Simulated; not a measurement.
# BBr2: geometry relaxation

System: BBr2, multiplicity 2.
Method: PBE0/def2-SVP, UKS.

Figures and captions count atoms from 1; the log counts them from 0 in places.

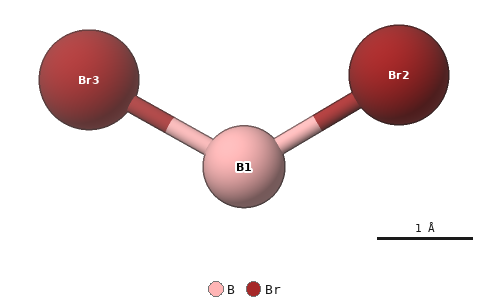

The input geometry (ball-and-stick view, seen on its broad side; atoms are numbered from 1 in the order of the input). Bond lengths as drawn: B–Br 1.90 Å.

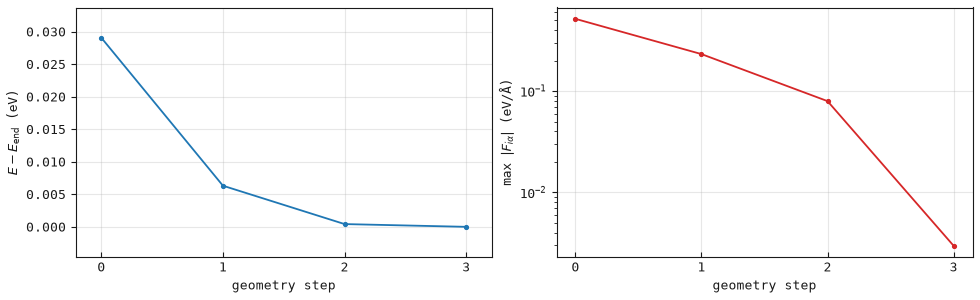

Progress of the relaxation, step by step (the first geometry is step 0 here and step 1 in the log).

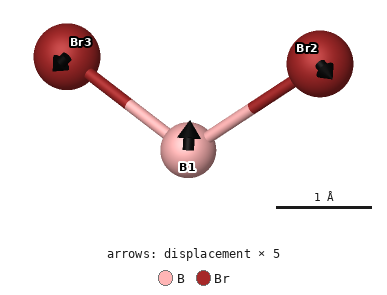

The starting structure with the displacements as black arrows, magnified 5 times (ball-and-stick view, seen at a tilt). The two geometries are laid on each other by the best rigid fit. B1 moves most after the best rigid fit: 0.064 Å. Largest moves by element: B 0.064 Å, Br 0.047 Å. Among the contacts that change: B1–Br2 1.896 → 1.881 Å. Among the angles that change: Br2–B1–Br3 120.0° → 126.1°. The energy falls by 0.029 eV in 3 geometry steps. Largest force component: 0.52 eV/Å at the start, 0.003 eV/Å at the end. (Atoms are counted from 1 in the order of the input.)

These pictures come from the run below.

Input
```yaml
crystal:
  periodic: [false, false, false]
  atoms:
    - {symbol: B, position_ang: [0.000010, 0.000000, -0.000000]}
    - {symbol: Br, position_ang: [1.704030, -0.448850, 0.700740]}
    - {symbol: Br, position_ang: [-0.162830, 1.389870, -1.279830]}
basis:
  gaussian: {orbitals: def2-SVP}
magnetization: {spin_polarized: true, initial_magnetization: 1}
hamiltonian: {xc: pbe0}
relax: {}
```

Launch command:
```bash
dft run in.yaml --threads 1 --pin off --max-ram 3480MiB --events-out events.jsonl --progress --plain --runs-dir runs
```

Output
```
The last accepted step is kept in runs//last_step.txt (removed where the run ends without a failure and the disk answers)
Functional definition: PBE0
  name "PBE0"
  parameter a = 0.25
  parameter kappa = 0.804
  parameter beta = 0.06672455060314922
  exchange = (1 - a)*pbe_x(kappa = kappa, mu = beta*pi^2/3) + a*exact_x
  correlation = pbe_c(beta = beta)
819 factors; integrals over basis functions are off by at most 4.1e-4 eV
mean field evaluation 1: about -140733.7557 eV, gradient 5.9e0 eV
mean field evaluation 2: about -140733.8759 eV, gradient 5.5e0 eV
mean field evaluation 4: about -140734.0577 eV, gradient 4.0e-1 eV
mean field evaluation 8: about -140734.0797 eV, gradient 4.6e-2 eV
mean field evaluation 16: about -140734.0797 eV, gradient 6.7e-5 eV
mean field -140734.07973575 eV, -5171.8820373034 hartree, gradient 6.7e-5 eV, S^2 0.753784; 0 other end points of the search recorded, 0 dependent functions left out
the calculation of the forces begins
reference -140734.07975605 eV, -5171.8820380496 hartree; 38, 37 occupied and 40, 41 virtual orbitals, 819 factors
relax step   1: F+E_penalty+E_count = -140734.07973575 eV  Δ(F+E_penalty+E_count) = +0.000e0 eV  max|allowed force component| = 5.155e-1 eV/Å  Δτ_max = 0.0000 Å  (30 SCF iters, accepted)
these checks for a lower state are left out or cut short: starts, cluster_reference, orbital_swaps, neighbouring_geometries, increment
819 factors; integrals over basis functions are off by at most 4.1e-4 eV
mean field -140734.10248216 eV, -5171.8828732187 hartree, gradient 2.0e-5 eV, S^2 0.753694; 0 other end points of the search recorded, 0 dependent functions left out
the calculation of the forces begins
reference -140734.10250271 eV, -5171.8828739736 hartree; 38, 37 occupied and 40, 41 virtual orbitals, 819 factors
relax step   2: F+E_penalty+E_count = -140734.10248216 eV  Δ(F+E_penalty+E_count) = -2.275e-2 eV  max|allowed force component| = 2.313e-1 eV/Å  Δτ_max = 0.0753 Å  (32 SCF iters, accepted)
these checks for a lower state are left out or cut short: starts, cluster_reference, orbital_swaps, neighbouring_geometries, increment
819 factors; integrals over basis functions are off by at most 4.2e-4 eV
mean field evaluation 32: about -140734.1084 eV, gradient 1.4e-5 eV
mean field -140734.10837907 eV, -5171.8830899260 hartree, gradient 1.4e-5 eV, S^2 0.753663; 0 other end points of the search recorded, 0 dependent functions left out
the calculation of the forces begins
reference -140734.10839960 eV, -5171.8830906804 hartree; 38, 37 occupied and 40, 41 virtual orbitals, 819 factors
relax step   3: F+E_penalty+E_count = -140734.10837907 eV  Δ(F+E_penalty+E_count) = -5.897e-3 eV  max|allowed force component| = 7.948e-2 eV/Å  Δτ_max = 0.0201 Å  (34 SCF iters, accepted)
these checks for a lower state are left out or cut short: starts, cluster_reference, orbital_swaps, neighbouring_geometries, increment
819 factors; integrals over basis functions are off by at most 4.2e-4 eV
mean field -140734.10880220 eV, -5171.8831054758 hartree, gradient 1.2e-5 eV, S^2 0.753643; 0 other end points of the search recorded, 0 dependent functions left out
the calculation of the forces begins
reference -140734.10882272 eV, -5171.8831062300 hartree; 38, 37 occupied and 40, 41 virtual orbitals, 819 factors
relax step   4: F+E_penalty+E_count = -140734.10880220 eV  Δ(F+E_penalty+E_count) = -4.231e-4 eV  max|allowed force component| = 2.974e-3 eV/Å  Δτ_max = 0.0042 Å  (28 SCF iters, accepted)
819 factors; integrals over basis functions are off by at most 4.2e-4 eV
mean field -140734.10880220 eV, -5171.8831054758 hartree, gradient 1.2e-5 eV, S^2 0.753643; 1 other end points of the search recorded, 0 dependent functions left out
the calculation of the forces begins
reference -140734.10882272 eV, -5171.8831062300 hartree; 38, 37 occupied and 40, 41 virtual orbitals, 819 factors
Total energy: -140734.10882272 eV, -5171.8831062300 hartree
Atom 0 at     0.051998     0.031746    -0.019536 Å, force     0.002484     0.001518    -0.000935 eV/Å
Atom 1 at     1.697955    -0.484341     0.731640 Å, force    -0.002974     0.000947    -0.001371 eV/Å
Atom 2 at    -0.208743     1.393615    -1.291194 Å, force     0.000490    -0.002466     0.002305 eV/Å
Dipole moment:     0.090195     0.055071    -0.033890 e Å
```

Trajectory as extended XYZ (Å, eV, eV/Å), 4 frames, from step=1 to step=4
```
3
Properties=species:S:1:pos:R:3:forces:R:3 step=1 energy=-140734.07974
B     0.0000    0.0000    0.0000    0.5155   0.3149  -0.1938
Br    1.7040   -0.4489    0.7007   -0.2675  -0.1478   0.0865
Br   -0.1628    1.3899   -1.2798   -0.2480  -0.1671   0.1073
3
Properties=species:S:1:pos:R:3:forces:R:3 step=2 energy=-140734.10248
B     0.0612    0.0374   -0.0230    0.1054   0.0644  -0.0396
Br    1.7066   -0.5002    0.7474   -0.2313   0.1438  -0.1697
Br   -0.2266    1.4039   -1.3035    0.1259  -0.2082   0.2094
3
Properties=species:S:1:pos:R:3:forces:R:3 step=3 energy=-140734.10838
B     0.0514    0.0314   -0.0193    0.0587   0.0358  -0.0221
Br    1.7006   -0.4865    0.7341   -0.0795   0.0315  -0.0422
Br   -0.2108    1.3961   -1.2938    0.0208  -0.0673   0.0642
3
Properties=species:S:1:pos:R:3:forces:R:3 step=4 energy=-140734.10880
B     0.0520    0.0317   -0.0195    0.0025   0.0015  -0.0009
Br    1.6980   -0.4843    0.7316   -0.0030   0.0009  -0.0014
Br   -0.2087    1.3936   -1.2912    0.0005  -0.0025   0.0023
```

Results in brief

```tsv
quantity	value
outcome	converged
total energy	−5171.883106 hartree
basis functions	78
largest force	0.003 eV/Å
⟨S²⟩	0.754
SCF solution under orbital rotations	stable
dipole moment	0.53 D
hardware	1 thread of AMD EPYC (Zen 5), 32 GiB of memory available, shared host
wall time	9.3 s
peak memory	0.26 GiB
```
